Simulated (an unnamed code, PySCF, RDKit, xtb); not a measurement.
# CH4BLi: a search for the lowest isomer

Task: start from the formula CH4BLi, draw up candidate structures, narrow them down in stages, and characterise the one that lies lowest at 298.15 K.

The funnel: GFN2-xTB relaxations, single points with a density functional, relaxations at PBE0-D4/def2-TZVP, harmonic vibrations, and a last energy at a higher level. All values are calculated.

4 further runs of the same task are left out: 4 set aside as unsound or not needed.

### Step 1. Candidates

All bonding patterns within simple valence rules are listed by program: one Lewis structure each, at most two rings and one unusual centre or charged pair. O–O, O–halogen and N–halogen bonds and N–N–N chains are not drawn. That gives 7 candidates.

```
label            SMILES     spin
 c211       [LiH-][B+]C  singlet
 c367   [Li][CH+][BH3-]  singlet
 c437  [Li][BH2-][CH2+]  singlet
 c570   [BH+][Li-][CH3]  singlet
 c708         [Li][BH]C  singlet
 c826  [BH2][Li-][CH2+]  singlet
 c829        [Li][CH2]B  singlet
```

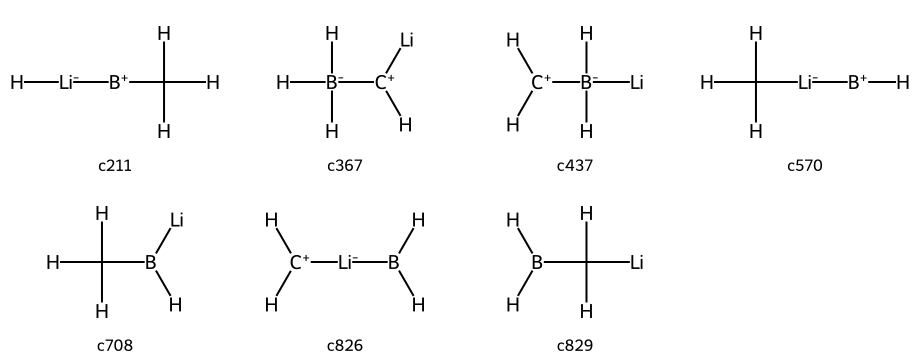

Structural formulas of the candidates.

Candidates are built by distance geometry, with a force field where one applies, in up to four conformers (letters a to d). 6 starts with atoms placed at random are added, to find patterns that the rules miss.

### Step 2. Search with GFN2-xTB

All 13 starts are relaxed the same way. One of them, c829a (enumerated, embedded by distance geometry and UFF), in full:

start.xyz

```xyz
7
c829a
C      0.057882    -0.286280     0.587528
B      0.490130     0.470056    -0.800433
Li    -0.599610    -2.168039     0.167640
H      0.920861    -0.351537     1.225605
H     -0.735932     0.296197     1.063303
H      0.873408     1.541685    -0.755011
H      0.360389    -0.148935    -1.838223
```

On the command line:

```sh
$ xtb start.xyz --gfn 2 --opt
```

Standard output (excerpt; [...] marks lines left out):

```text
* xtb version 6.7.1
[...]
          :  # basis functions                  16          :
[...]
          :  # electrons                        12          :
[...]
          :  Hamiltonian                  GFN2-xTB          :
[...]
          :  net charge                          0          :
          :  unpaired electrons                  0          :
[...]
   *** convergence criteria satisfied after 14 iterations ***
[...]
   *** GEOMETRY OPTIMIZATION CONVERGED AFTER 28 ITERATIONS ***
[...]
   *** convergence criteria satisfied after 3 iterations ***
[...]
         ::                     SUMMARY                     ::
         :::::::::::::::::::::::::::::::::::::::::::::::::::::
         :: total energy              -5.640100052967 Eh    ::
         :: gradient norm              0.000210485180 Eh/a0 ::
         :: HOMO-LUMO gap              2.956099203592 eV    ::
         ::.................................................::
         :: SCC energy                -5.724720679765 Eh    ::
         :: -> isotropic ES            0.053868882790 Eh    ::
         :: -> anisotropic ES          0.011003869848 Eh    ::
         :: -> anisotropic XC          0.000885760484 Eh    ::
         :: -> dispersion             -0.002399911099 Eh    ::
         :: repulsion energy           0.084620626798 Eh    ::
         :: add. restraining           0.000000000000 Eh    ::
         :: total charge               0.000000000000 e     ::
         :::::::::::::::::::::::::::::::::::::::::::::::::::::
[...]
         6        2.0000           -0.3160313              -8.5996 (HOMO)
         7                         -0.2073966              -5.6435 (LUMO)
[...]
     #   Z          covCN         q      C6AA      α(0)
     1   6 C        3.516    -0.281    28.018     7.813
     2   5 B        3.567     0.132    19.613     7.301
     3   3 Li       1.574     0.453    35.140    17.929
     4   1 H        0.933    -0.005     3.152     2.776
     5   1 H        0.925     0.001     3.043     2.728
     6   1 H        0.933    -0.145     7.419     4.259
     7   1 H        0.929    -0.155     7.936     4.405
[...]
     #   Z sym  total        # sym  WBO       # sym  WBO       # sym  WBO
 ---------------------------------------------------------------------------
     1   6 C    3.923 --     2 B    1.506     5 H    0.955     4 H    0.936
                             3 Li   0.520
     2   5 B    3.575 --     1 C    1.506     6 H    0.924     7 H    0.892
                             3 Li   0.246
     3   3 Li   0.951 --     1 C    0.520     2 B    0.246
     4   1 H    1.000 --     1 C    0.936
     5   1 H    1.000 --     1 C    0.955
     6   1 H    0.979 --     2 B    0.924
     7   1 H    0.976 --     2 B    0.892
 ---------------------------------------------------------------------------
[...]
molecular dipole:
                 x           y           z       tot (Debye)
 q only:       -1.216      -1.192      -0.148
   full:       -1.437      -1.566      -0.336       5.470
molecular quadrupole (traceless):
[...]
          | TOTAL ENERGY               -5.640100052967 Eh   |
          | GRADIENT NORM               0.000210485180 Eh/α |
          | HOMO-LUMO GAP               2.956099203592 eV   |
           -------------------------------------------------
[...]
```

### Step 3. Distinct minima at GFN2-xTB

12 of the 13 relaxations converged; 8 ended on a minimum already found. 4 distinct structures remain:

```
label             start             SMILES after     spin  energy (kcal/mol)           note
c826a  drawn and random       [Li]1[BH2][CH2]1 ‡  singlet                0.0  bonds changed
 c840            random       [LiH]1[BH][CH2]1 ‡  singlet                5.6               
c211a  drawn and random                [Li][BH]C  singlet               27.3  bonds changed
 c347            random  [H][H].[Li]1[BH][CH]1 ‡  singlet               52.9     fell apart
```

‡ marks the bonded skeleton alone, with all bonds drawn single: no Lewis structure was assigned that passes a check against the bond lengths.

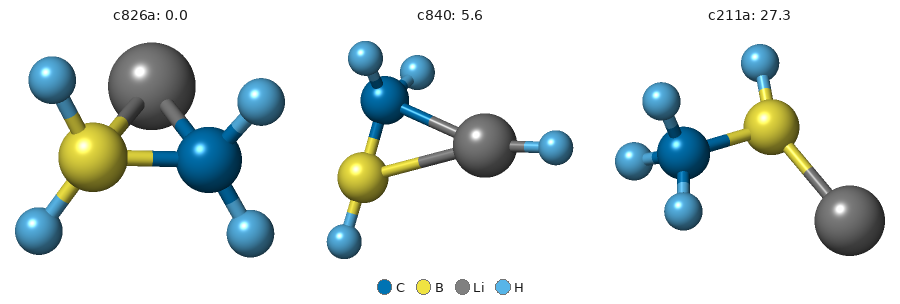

The 3 lowest minima that did not fall apart, with their GFN2-xTB energies in kcal/mol.

### Step 4. Second filter: single points

A choice of the minima (the low ones first, few conformers of a pattern, up to a cap) and the lowest that fell apart get a single point at r2SCAN-D4/def2-SVP on the tight-binding geometry, and one at HF/STO-3G for comparison. The lowest singlets are also tried as triplets at the same geometry (label ending in t). The first, c826a:

input.yaml

```yaml
crystal:
  periodic: [false, false, false]
  atoms:
    - {symbol: C, position_ang: [0.572085, -0.403249, -0.606515]}
    - {symbol: B, position_ang: [-0.267345, -0.166058, 0.585654]}
    - {symbol: Li, position_ang: [0.539716, 1.598239, -0.422046]}
    - {symbol: H, position_ang: [0.240963, 0.002243, 1.654561]}
    - {symbol: H, position_ang: [-1.453511, -0.135668, 0.505708]}
    - {symbol: H, position_ang: [1.624649, -0.675670, -0.512537]}
    - {symbol: H, position_ang: [0.149124, -0.775326, -1.537338]}
basis:
  gaussian: {orbitals: def2-SVP}
hamiltonian: {xc: {name: r2SCAN}, dispersion: d4}
scf: {lower_state_search: off}
```

On the command line:

```sh
$ dft run input.yaml --threads 2 --pin off --max-ram 4350MiB --events-out events.jsonl --progress --plain --runs-dir runs
```

Standard output (excerpt; [...] marks lines left out):

```text
Warning: RAYON_NUM_THREADS=2 ignored (pool sized by the plan → 2); use --threads N
Functional definition: r2SCAN
  name "r2SCAN"
[...]
680 factors; their error is unknown
[...]
mean field -1979.64067408 eV, -72.7504529237 hartree, gradient 4.0e-6 eV, S^2 0.000000; 0 other end points of the search recorded, 0 dependent functions left out
reference -1979.64069191 eV, -72.7504535789 hartree; 9, 9 occupied and 48, 48 virtual orbitals, 680 factors
Total energy: -1979.65908066 eV, -72.7511293531 hartree
Checks for a lower state left out: stability, starts, cluster_reference, orbital_swaps, neighbouring_geometries, increment
```

Run time: 2.8 s. Hardware: 2 threads of Intel Xeon at 2.50GHz (Skylake/Cascade Lake), shared host.

Relative energies in kcal/mol, each column from its lowest structure that stays in one piece:

```
 label                   SMILES     spin  GFN2-xTB  HF/STO-3G  r2SCAN-D4/def2-SVP
 c826a       [Li]1[BH2][CH2]1 ‡  singlet       0.0        0.0                 0.0
 c211a                [Li][BH]C  singlet      27.3       16.9                38.8
  c347  [H][H].[Li]1[BH][CH]1 ‡  singlet      52.9       65.5                48.4
c211at                [Li][BH]C  triplet         –          –                56.0
  c840       [LiH]1[BH][CH2]1 ‡  singlet       5.6       38.3                62.9
c826at       [Li]1[BH2][CH2]1 ‡  triplet         –          –                68.7
 c840t       [LiH]1[BH][CH2]1 ‡  triplet         –          –               117.0
```

‡ marks the bonded skeleton alone, with all bonds drawn single: no Lewis structure was assigned that passes a check against the bond lengths.

### Step 5. Relaxing the best candidates

3 candidates are relaxed at PBE0-D4/def2-TZVP (chosen among the lowest in one piece, with other spins of them). The first, c826a:

input.yaml

```yaml
basis:
  gaussian:
    orbitals: def2-TZVP
crystal:
  periodic: [false, false, false]
  atoms:
    - symbol: C
      position_ang: [0.572085, -0.403249, -0.606515]
    - symbol: B
      position_ang: [-0.267345, -0.166058, 0.585654]
    - symbol: Li
      position_ang: [0.539716, 1.598239, -0.422046]
    - symbol: H
      position_ang: [0.240963, 0.002243, 1.654561]
    - symbol: H
      position_ang: [-1.453511, -0.135668, 0.505708]
    - symbol: H
      position_ang: [1.624649, -0.675670, -0.512537]
    - symbol: H
      position_ang: [0.149124, -0.775326, -1.537338]
hamiltonian:
  xc: pbe0
  dispersion: d4
scf:
  lower_state_search: "off"
relax:
  f_tol: 0.003
```

On the command line:

```sh
$ dft run input.yaml --threads 2 --pin off --max-ram 4350MiB --events-out events.jsonl --progress --plain --runs-dir runs
```

Standard output (excerpt; [...] marks lines left out):

```text
Warning: RAYON_NUM_THREADS=2 ignored (pool sized by the plan → 2); use --threads N
[...]
Functional definition: PBE0
  name "PBE0"
[...]
654 factors; their error is unknown
[...]
mean field -1980.26521171 eV, -72.7734042583 hartree, gradient 3.4e-6 eV, S^2 0.000000; 0 other end points of the search recorded, 0 dependent functions left out
[...]
reference -1980.26525858 eV, -72.7734059810 hartree; 9, 9 occupied and 91, 91 virtual orbitals, 654 factors
relax step   1: F+E_penalty+E_count = -1980.33214683 eV  Δ(F+E_penalty+E_count) = +0.000e0 eV  max|allowed force component| = 9.663e-1 eV/Å  Δτ_max = 0.0000 Å  (15 SCF iters, accepted)
[...]
relax step   5: F+E_penalty+E_count = -1980.43085450 eV  Δ(F+E_penalty+E_count) = -1.009e-2 eV  max|allowed force component| = 1.013e-1 eV/Å  Δτ_max = 0.1004 Å  (19 SCF iters, accepted)
[...]
relax step  16: F+E_penalty+E_count = -1980.57692328 eV  Δ(F+E_penalty+E_count) = -2.787e-6 eV  max|allowed force component| = 5.254e-4 eV/Å  Δτ_max = 0.0036 Å  (12 SCF iters, accepted)
Total energy: -1980.57695669 eV, -72.7848606752 hartree
Atom 0 at     0.457004    -0.426839    -0.680398 Å, force     0.000397     0.000131    -0.000254 eV/Å
Atom 1 at    -0.369965    -0.132653     0.479258 Å, force     0.000136     0.000089    -0.000408 eV/Å
Atom 2 at     1.153501     1.197212     0.184989 Å, force    -0.000236    -0.000000     0.000250 eV/Å
Atom 3 at     0.032826     0.609839     1.390762 Å, force     0.000129    -0.000106     0.000012 eV/Å
Atom 4 at    -1.493398    -0.513866     0.625140 Å, force     0.000112     0.000161     0.000123 eV/Å
Atom 5 at     1.533146    -0.238629    -0.843328 Å, force    -0.000525    -0.000046     0.000209 eV/Å
Atom 6 at     0.092568    -1.050553    -1.488937 Å, force    -0.000014    -0.000229     0.000067 eV/Å
Dipole moment:     0.804306     0.811046     0.047168 e Å
Checks for a lower state left out: stability, starts, cluster_reference, orbital_swaps, neighbouring_geometries, increment
```

Wall time 64 s (2 threads of Intel Xeon at 2.50GHz (Skylake/Cascade Lake), shared host).

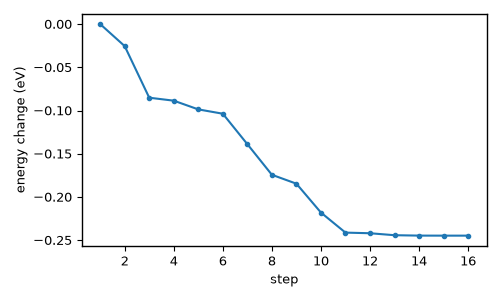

Energy along the run, all evaluated steps.

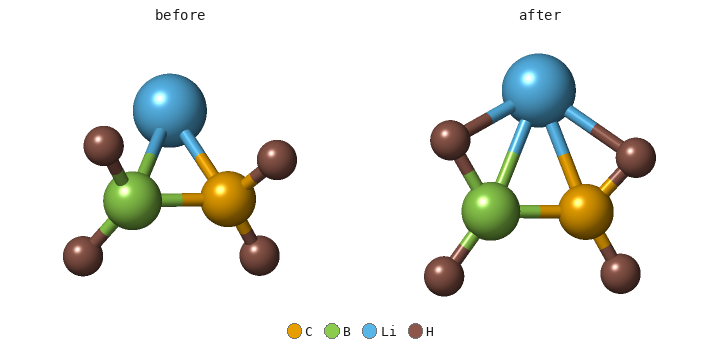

Before and after, at one scale.

After the run. Bond lengths: C1–B2 1.454 Å, C1–Li3 1.968 Å, B2–Li3 2.044 Å, B2–H4 1.243 Å, B2–H5 1.195 Å, C1–H6 1.105 Å, C1–H7 1.084 Å. Some angles: C1–B2–Li3 66.0°, B2–C1–Li3 71.6°, C1–Li3–B2 42.5°, C1–B2–H4 121.4°, C1–B2–H5 124.6°, Li3–B2–H4 58.3°, Li3–B2–H5 157.8°, B2–C1–H6 129.6°, B2–C1–H7 121.3°, Li3–C1–H6 65.1°.

### Step 6. The relaxed candidates

```
 label     spin  r2SCAN-D4/def2-SVP (kcal/mol)  PBE0-D4/def2-TZVP, relaxed (kcal/mol)     time                                      note
 c826a  singlet                            0.0                                    0.0     64 s  rearranged to [H]1[BH]2[CH]3[H][Li]123 ‡
 c211a  singlet                           38.8                                   38.0     40 s                                          
c211at  triplet                           56.0                                   57.8  1.7 min        rearranged to [H]1[Li][BH][CH2]1 ‡
```

‡ marks the bonded skeleton alone, with all bonds drawn single: no Lewis structure was assigned that passes a check against the bond lengths.

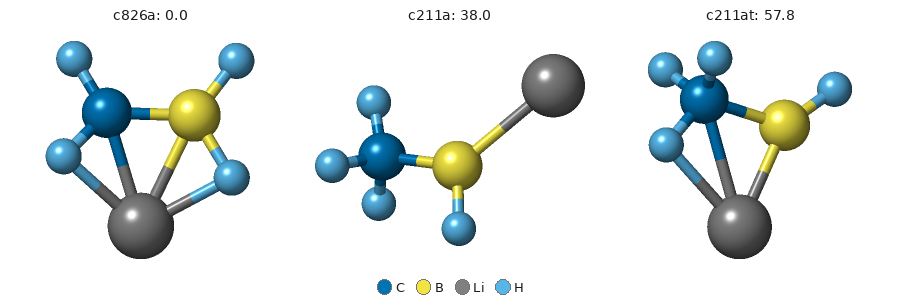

The relaxed structures, with energies at PBE0-D4/def2-TZVP in kcal/mol.

### Step 7. Vibrations and thermal terms

The lowest few in one piece go on as finalists. Harmonic vibrations at PBE0-D4/def2-TZVP test each finalist and give the zero-point energy and the thermal terms. The first, c826a:

input.yaml

```yaml
crystal:
  periodic: [false, false, false]
  atoms:
    - symbol: C
      position_ang: [0.457004, -0.426839, -0.680398]
    - symbol: B
      position_ang: [-0.369965, -0.132653, 0.479258]
    - symbol: Li
      position_ang: [1.153501, 1.197212, 0.184989]
    - symbol: H
      position_ang: [0.032826, 0.609839, 1.390762]
    - symbol: H
      position_ang: [-1.493398, -0.513866, 0.625140]
    - symbol: H
      position_ang: [1.533146, -0.238629, -0.843328]
    - symbol: H
      position_ang: [0.092568, -1.050553, -1.488937]
basis:
  gaussian:
    orbitals: def2-TZVP
hamiltonian:
  xc: {name: PBE0}
  dispersion: d4
scf:
  lower_state_search: "off"
phonons: {}
```

On the command line:

```sh
$ dft run input.yaml --threads 2 --pin off --max-ram 4350MiB --events-out events.jsonl --progress --plain --runs-dir runs
```

Standard output (excerpt; [...] marks lines left out):

```text
Warning: RAYON_NUM_THREADS=2 ignored (pool sized by the plan → 2); use --threads N
[... 2 set-up lines as earlier in the session ...]
[...]
654 factors; their error is unknown
[...]
mean field -1980.51733411 eV, -72.7826695858 hartree, gradient 3.3e-6 eV, S^2 0.000000; 0 other end points of the search recorded, 0 dependent functions left out
[...]
reference -1980.51736749 eV, -72.7826708125 hartree; 9, 9 occupied and 91, 91 virtual orbitals, 654 factors
[...]
654 factors; their error is unknown
mean field -1980.51718981 eV, -72.7826642828 hartree, gradient 8.7e-7 eV, S^2 0.000000; 0 other end points of the search recorded, 0 dependent functions left out
[...]
reference -1980.51722318 eV, -72.7826655093 hartree; 9, 9 occupied and 91, 91 virtual orbitals, 654 factors
[...]
654 factors; their error is unknown
[...]
Total energy: -1980.57695718 eV, -72.7848606931 hartree
Atom 0 at     0.457004    -0.426839    -0.680398 Å, force     0.000270     0.000040    -0.000227 eV/Å
Atom 1 at    -0.369965    -0.132653     0.479258 Å, force     0.000143     0.000044    -0.000483 eV/Å
Atom 2 at     1.153501     1.197212     0.184989 Å, force    -0.000174     0.000097     0.000282 eV/Å
Atom 3 at     0.032826     0.609839     1.390762 Å, force     0.000147    -0.000101     0.000014 eV/Å
Atom 4 at    -1.493398    -0.513866     0.625140 Å, force     0.000121     0.000161     0.000120 eV/Å
Atom 5 at     1.533146    -0.238629    -0.843328 Å, force    -0.000496    -0.000024     0.000220 eV/Å
Atom 6 at     0.092568    -1.050553    -1.488937 Å, force    -0.000010    -0.000217     0.000075 eV/Å
Dipole moment:     0.804307     0.811046     0.047168 e Å
Vibrations: 148.00 532.50 605.88 712.48 773.76 858.13 898.58 1028.39 1207.75 1369.76 1526.86 2274.21 2629.05 2975.14 3199.80 cm⁻¹, zero-point energy 1.285734 eV
Checks for a lower state left out: stability, starts, cluster_reference, orbital_swaps, neighbouring_geometries, increment
```

Run time: 2.1 min. Hardware: 2 threads of Intel Xeon at 2.50GHz (Skylake/Cascade Lake), shared host.

### Step 8. c211a is a saddle point: moving off it

The lowest mode of c211a is imaginary, 100i cm⁻¹. The structure is pushed 0.25 Å along it and relaxed again.

input.yaml

```yaml
crystal:
  periodic: [false, false, false]
  atoms:
    - symbol: C
      position_ang: [0.596619, 0.485877, 0.286425]
    - symbol: B
      position_ang: [-0.165887, -0.666958, -0.471051]
    - symbol: Li
      position_ang: [-1.688950, -2.096482, 0.267072]
    - symbol: H
      position_ang: [0.149077, -0.683866, -1.645550]
    - symbol: H
      position_ang: [0.506811, 0.519443, 1.381182]
    - symbol: H
      position_ang: [0.127505, 1.436371, -0.120723]
    - symbol: H
      position_ang: [1.684276, 0.565173, -0.008717]
basis:
  gaussian:
    orbitals: def2-TZVP
hamiltonian:
  xc: {name: PBE0}
  dispersion: d4
scf:
  lower_state_search: off
relax:
  f_tol: 0.003
```

On the command line:

```sh
$ dft run input.yaml --threads 2 --pin off --max-ram 4350MiB --events-out events.jsonl --progress --plain --runs-dir runs
```

Standard output (excerpt; [...] marks lines left out):

```text
Warning: RAYON_NUM_THREADS=2 ignored (pool sized by the plan → 2); use --threads N
[...]
[... 2 set-up lines as earlier in the session ...]
[...]
654 factors; their error is unknown
[...]
mean field -1978.83302067 eV, -72.7207722086 hartree, gradient 7.0e-6 eV, S^2 0.000000; 0 other end points of the search recorded, 0 dependent functions left out
[...]
reference -1978.83306116 eV, -72.7207736965 hartree; 9, 9 occupied and 91, 91 virtual orbitals, 654 factors
relax step   1: F+E_penalty+E_count = -1978.89870895 eV  Δ(F+E_penalty+E_count) = +0.000e0 eV  max|allowed force component| = 8.869e-1 eV/Å  Δτ_max = 0.0000 Å  (15 SCF iters, accepted)
[...]
relax step   3: F+E_penalty+E_count = -1978.92959667 eV  Δ(F+E_penalty+E_count) = -2.859e-3 eV  max|allowed force component| = 2.349e-2 eV/Å  Δτ_max = 0.0093 Å  (20 SCF iters, accepted)
[...]
relax step  10: F+E_penalty+E_count = -1978.93024503 eV  Δ(F+E_penalty+E_count) = -2.323e-6 eV  max|allowed force component| = 1.241e-3 eV/Å  Δτ_max = 0.0044 Å  (20 SCF iters, accepted)
Total energy: -1978.93028538 eV, -72.7243466207 hartree
Atom 0 at     0.608667     0.479547     0.280790 Å, force    -0.000089     0.000526    -0.000145 eV/Å
Atom 1 at    -0.144532    -0.672649    -0.474445 Å, force    -0.000881    -0.000098     0.000465 eV/Å
Atom 2 at    -1.720252    -2.030109     0.260742 Å, force    -0.000002    -0.000197     0.000110 eV/Å
Atom 3 at     0.189287    -0.721605    -1.644111 Å, force     0.000522     0.000595     0.000770 eV/Å
Atom 4 at     0.546796     0.496709     1.370595 Å, force    -0.000272    -0.000662    -0.001241 eV/Å
Atom 5 at     0.077803     1.381772    -0.077903 Å, force     0.000161    -0.000293     0.000036 eV/Å
Atom 6 at     1.651682     0.625893    -0.027029 Å, force     0.000560     0.000130     0.000005 eV/Å
Dipole moment:    -0.719038    -0.595512     0.356081 e Å
Checks for a lower state left out: stability, starts, cluster_reference, orbital_swaps, neighbouring_geometries, increment
```

It took 45 s on 2 threads of Intel Xeon at 2.50GHz (Skylake/Cascade Lake), shared host.

The energy changes by -0.07 kcal/mol.

### Step 9. Zero-point energy and free-energy terms

At 298.15 K and 1 atm, ideal gas, rigid rotor and harmonic oscillator:

```
 label                      SMILES     spin  point group  lowest mode (cm⁻¹)  zero-point (kcal/mol)  G − E (kcal/mol)
 c826a  [H]1[BH]2[CH]3[H][Li]123 ‡  singlet           C1                 148                   29.6              13.8
 c211a                   [Li][BH]C  singlet           C1                 129                   29.4              13.0
c211at        [H]1[Li][BH][CH2]1 ‡  triplet           Cs                 198                   29.4              13.1
```

Chiral structures get −RT ln 2 for their mirror image.

‡ marks the bonded skeleton alone, with all bonds drawn single: no Lewis structure was assigned that passes a check against the bond lengths.

### Step 10. Last filter: a higher level

Single points at CCSD(T)/def2-TZVPP on the refined geometries decide the order.

c826a, CCSD(T)/def2-TZVPP:

input.yaml

```yaml
crystal:
  periodic: [false, false, false]
  atoms:
    - {symbol: C, position_ang: [0.457004, -0.426839, -0.680398]}
    - {symbol: B, position_ang: [-0.369965, -0.132653, 0.479258]}
    - {symbol: Li, position_ang: [1.153501, 1.197212, 0.184989]}
    - {symbol: H, position_ang: [0.032826, 0.609839, 1.390762]}
    - {symbol: H, position_ang: [-1.493398, -0.513866, 0.625140]}
    - {symbol: H, position_ang: [1.533146, -0.238629, -0.843328]}
    - {symbol: H, position_ang: [0.092568, -1.050553, -1.488937]}
basis:
  gaussian: {orbitals: def2-TZVPP}
magnetization: {spin_polarized: false}
correlation: {method: ccsd_t, frozen_orbitals: {Li: 0, B: 1, C: 1, H: 0}}
```

On the command line:

```sh
$ dft run input.yaml --threads 2 --pin off --max-ram 4350MiB --events-out events.jsonl --progress --plain --runs-dir runs
```

Standard output (excerpt; [...] marks lines left out):

```text
Warning: RAYON_NUM_THREADS=2 ignored (pool sized by the plan → 2); use --threads N
Functional definition: HF
  name "HF"
[...]
826 factors; integrals over basis functions are off by at most 1.1e-3 eV
[...]
mean field -1968.30175984 eV, -72.3337555112 hartree, gradient 2.5e-6 eV, S^2 0.000000; 0 other end points of the search recorded, 0 dependent functions left out
2 core orbitals not correlated: weight in the atoms' cores, before any rotation towards them, 1.000 or more for the frozen orbitals, at most 0.000 for the correlated occupied ones
reference -1968.30175984 eV, -72.3337555112 hartree; 7, 7 occupied and 128, 128 virtual orbitals, 826 factors
second order -9.22268860 eV of doubles, -0.00000000 eV of singles
cycle   1  -9.75256193 eV  change   -5.3e-1 eV  update   6.5e-2
[...]
cycle   9  -10.04783495 eV  change    7.4e-6 eV  update   1.3e-5
perturbative correction -0.38293925 eV, -0.0140727578 hartree
Total energy: -1978.73253404 eV, -72.7170793928 hartree
```

It took 32 s on 2 threads of Intel Xeon at 2.50GHz (Skylake/Cascade Lake), shared host; peak memory 0.77 GiB.

(Continued in part 2 of 2.)
